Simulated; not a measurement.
# Match the bands to the compounds

MgF₂ and CaF₂ in single layers of one structure, both calculated with the PBE functional. They differ in one element alone, Mg and Ca, which stand in one column of the periodic table. Each panel has its zero at its own valence-band top.

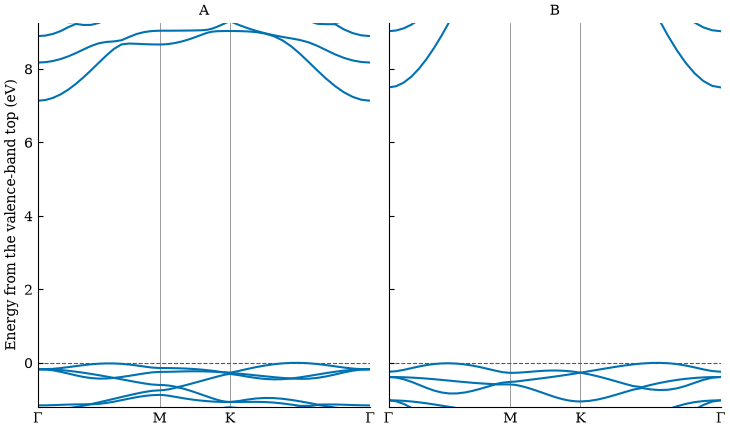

**Which panel shows which compound? The gap falls down the column in these runs.**

A is CaF₂ and B is MgF₂.

| compound | a (Å) | gap on the path (eV) | kind | valence top | conduction bottom |
| --- | --- | --- | --- | --- | --- |
| MgF₂ | 3.10 | 7.50 | indirect | between Γ and K (about 44 % of the way from Γ) | Γ |
| CaF₂ | 3.59 | 7.13 | indirect | between Γ and K (about 50 % of the way from Γ) | Γ |

Both gaps are indirect on this path.

Wall times of the underlying runs (SCF, bands and DOS, PBE-D3(BJ), 3 atoms, k-mesh 18×18×1, cutoff 420 eV), on shared hosts:

| formula | hardware | wall time |
| --- | --- | --- |
| MgF2 | 2 threads of Arm Neoverse V1 | 10 s |
| CaF2 | 2 threads of Intel Xeon Platinum 8259CL at 2.50GHz (Skylake/Cascade Lake) | 11 s |
